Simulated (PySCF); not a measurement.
**Property calculation, with input and output: CH$_{3}$FGeS**

System: CH$_{3}$FGeS, SMILES F[CH]1[S][GeH2]1.
Method: r2SCAN/aug-cc-pVDZ, RKS (PySCF 2.14.0).

The geometry comes from this level: PBE0-D4/def2-TZVP.

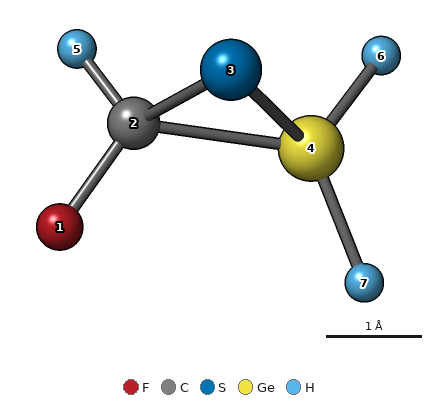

*The structure (ball-and-stick view, seen at a tilt; atoms are numbered from 1 in the order of the input). Sticks mark near contacts.*

Bond lengths as drawn: C–F 1.36 Å, C–Ge 1.94 Å, C–H 1.09 Å, C–S 1.82 Å, Ge–H 1.52 to 1.53 Å and Ge–S 2.20 Å.

### The input (input.py)
```python
import numpy
from pyscf import gto, scf, dft, lo

mol = gto.M(
    atom='input.xyz',
    charge=0,
    verbose=3,
    spin=0,
    max_memory=1860,
    basis='aug-cc-pvdz',
)

myscf = dft.RKS(mol, xc='r2scan')
myscf.grids.level = 4
myscf.conv_tol = 1e-10
myscf.kernel()

e_final = myscf.e_tot
print('E(%s) = %.9f' % ('R2SCAN', e_final))
dip = myscf.dip_moment()
pop, q = myscf.mulliken_pop()
quad = myscf.quad_moment()
occ = myscf.mo_coeff[:, myscf.mo_occ > 0]
iaos = lo.vec_lowdin(lo.iao.iao(mol, occ), myscf.get_ovlp())
c = iaos.T @ myscf.get_ovlp() @ occ
pop_iao, q_iao = scf.hf.mulliken_pop(lo.iao.reference_mol(mol), (c * myscf.mo_occ[myscf.mo_occ > 0]) @ c.T, numpy.eye(c.shape[0]), verbose=0)
print('IAO charges', numpy.round(q_iao, 4))
```

### File input.xyz
```
7
CH3FGeS
F     -0.249100    -0.099400    -1.988100
C     -0.596800    -0.308400    -0.686300
S      0.265900    -1.680400     0.141800
Ge     0.527900     0.431200     0.715500
H     -1.678800    -0.337800    -0.591600
H     -0.054800     0.853200     2.062900
H      1.846800     1.073600     0.300000
```

Run on 1 thread of Arm Neoverse V1, 24 GiB of memory available, shared host.

Run as:
```bash
OMP_NUM_THREADS=1 python input.py
```

### Output
```
converged SCF energy = -2614.80743334417
E(R2SCAN) = -2614.807433344
Dipole moment(X, Y, Z, Debye): -0.35194,  1.76363,  1.63547
 ** Mulliken pop  **
pop of  0 F 1s            2.00809
pop of  0 F 2s            0.89934
pop of  0 F 3s            1.04653
pop of  0 F 4s            0.17605
pop of  0 F 2px           1.18316
pop of  0 F 2py           1.18444
pop of  0 F 2pz           0.95145
pop of  0 F 3px           0.69239
pop of  0 F 3py           0.69023
pop of  0 F 3pz           0.53944
pop of  0 F 4px           0.03698
pop of  0 F 4py           0.03195
pop of  0 F 4pz           0.02560
pop of  0 F 3dxy          0.00009
pop of  0 F 3dyz          0.00110
pop of  0 F 3dz^2         0.00225
pop of  0 F 3dxz          0.00113
pop of  0 F 3dx2-y2       0.00009
pop of  0 F 4dxy          0.00052
pop of  0 F 4dyz          0.00565
pop of  0 F 4dz^2         0.00619
pop of  0 F 4dxz          0.00680
pop of  0 F 4dx2-y2       0.00137
pop of  1 C 1s            2.01776
pop of  1 C 2s            0.66834
pop of  1 C 3s            0.43124
pop of  1 C 4s           -0.15093
pop of  1 C 2px           0.72509
pop of  1 C 2py           0.66461
pop of  1 C 2pz           0.53954
pop of  1 C 3px           0.00739
pop of  1 C 3py           0.35304
pop of  1 C 3pz           0.05777
pop of  1 C 4px          -0.01856
pop of  1 C 4py           0.01981
pop of  1 C 4pz          -0.01339
pop of  1 C 3dxy          0.00995
pop of  1 C 3dyz          0.02995
pop of  1 C 3dz^2         0.04025
pop of  1 C 3dxz          0.02806
pop of  1 C 3dx2-y2       0.01513
pop of  1 C 4dxy         -0.00510
pop of  1 C 4dyz          0.00677
pop of  1 C 4dz^2         0.00116
pop of  1 C 4dxz         -0.01385
pop of  1 C 4dx2-y2      -0.00869
pop of  2 S 1s            2.00003
pop of  2 S 2s            2.04176
pop of  2 S 3s            0.89510
pop of  2 S 4s            1.02267
pop of  2 S 5s            0.09992
pop of  2 S 2px           2.00207
pop of  2 S 2py           2.00243
pop of  2 S 2pz           2.00213
pop of  2 S 3px           0.83325
pop of  2 S 3py           0.70091
pop of  2 S 3pz           0.79181
pop of  2 S 4px           0.66089
pop of  2 S 4py           0.41973
pop of  2 S 4pz           0.60631
pop of  2 S 5px           0.02387
pop of  2 S 5py           0.00171
pop of  2 S 5pz           0.01710
pop of  2 S 3dxy          0.01768
pop of  2 S 3dyz          0.02037
pop of  2 S 3dz^2         0.00722
pop of  2 S 3dxz          0.00669
pop of  2 S 3dx2-y2       0.01942
pop of  2 S 4dxy         -0.00847
pop of  2 S 4dyz         -0.00130
pop of  2 S 4dz^2        -0.00186
pop of  2 S 4dxz         -0.00318
pop of  2 S 4dx2-y2      -0.00774
pop of  3 Ge 1s           2.00002
pop of  3 Ge 2s           2.00061
pop of  3 Ge 3s           2.02870
pop of  3 Ge 4s           0.88672
pop of  3 Ge 5s           0.55287
pop of  3 Ge 6s           0.00204
pop of  3 Ge 2px          1.99994
pop of  3 Ge 2py          1.99996
pop of  3 Ge 2pz          1.99994
pop of  3 Ge 3px          2.00219
pop of  3 Ge 3py          2.00219
pop of  3 Ge 3pz          2.00223
pop of  3 Ge 4px          0.55231
pop of  3 Ge 4py          0.45664
pop of  3 Ge 4pz          0.55545
pop of  3 Ge 5px          0.28924
pop of  3 Ge 5py          0.18110
pop of  3 Ge 5pz          0.28138
pop of  3 Ge 6px          0.01505
pop of  3 Ge 6py          0.00052
pop of  3 Ge 6pz          0.01378
pop of  3 Ge 3dxy         1.98085
pop of  3 Ge 3dyz         1.98087
pop of  3 Ge 3dz^2        1.98074
pop of  3 Ge 3dxz         1.98041
pop of  3 Ge 3dx2-y2      1.98071
pop of  3 Ge 4dxy         0.06058
pop of  3 Ge 4dyz         0.05381
pop of  3 Ge 4dz^2        0.06002
pop of  3 Ge 4dxz         0.05335
pop of  3 Ge 4dx2-y2      0.05110
pop of  3 Ge 5dxy         0.00018
pop of  3 Ge 5dyz        -0.01081
pop of  3 Ge 5dz^2        0.00020
pop of  3 Ge 5dxz        -0.00212
pop of  3 Ge 5dx2-y2     -0.00075
pop of  4 H 1s            0.77319
pop of  4 H 2s            0.55841
pop of  4 H 3s           -0.00089
pop of  4 H 2px           0.01907
pop of  4 H 2py           0.00705
pop of  4 H 2pz           0.00493
pop of  4 H 3px          -0.00455
pop of  4 H 3py          -0.01579
pop of  4 H 3pz           0.00428
pop of  5 H 1s            0.70171
pop of  5 H 2s            0.09321
pop of  5 H 3s           -0.01073
pop of  5 H 2px           0.00314
pop of  5 H 2py           0.00243
pop of  5 H 2pz           0.00855
pop of  5 H 3px           0.00415
pop of  5 H 3py           0.01213
pop of  5 H 3pz          -0.00542
pop of  6 H 1s            0.70068
pop of  6 H 2s            0.07914
pop of  6 H 3s           -0.01426
pop of  6 H 2px           0.00836
pop of  6 H 2py           0.00330
pop of  6 H 2pz           0.00237
pop of  6 H 3px          -0.00798
pop of  6 H 3py           0.01077
pop of  6 H 3pz           0.00399
 ** Mulliken atomic charges  **
charge of    0F =     -0.49083
charge of    1C =      0.59463
charge of    2S =     -0.17052
charge of    3Ge =      0.00795
charge of    4H =     -0.34569
charge of    5H =      0.19084
charge of    6H =      0.21363
Traceless quadrupole moment (Debye*A):

IAO charges [-0.2927 -0.1113 -0.1614  0.5062  0.1636 -0.0569 -0.0475]
```

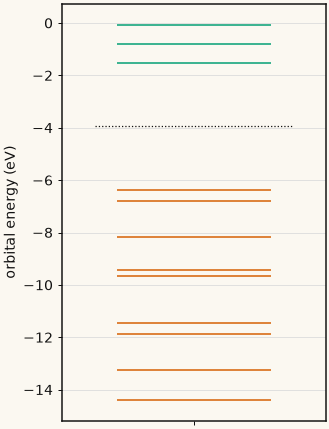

*Orbital energies near the frontier; the dotted line parts filled from empty levels, and levels within 0.02 eV of each other stand side by side.*

Highest filled −6.36 eV, lowest empty −1.51 eV, 4.85 eV apart.

### Results in brief

```json
{"quantity": "outcome", "value": "converged"}
{"quantity": "total energy", "value": "−2614.807433 hartree"}
{"quantity": "basis functions", "value": "136"}
{"quantity": "HOMO", "value": "−6.36 eV"}
{"quantity": "LUMO", "value": "−1.51 eV"}
{"quantity": "dipole moment", "value": "2.43 D"}
{"quantity": "wall time", "value": "55 s"}
{"quantity": "peak memory", "value": "0.87 GiB"}
```
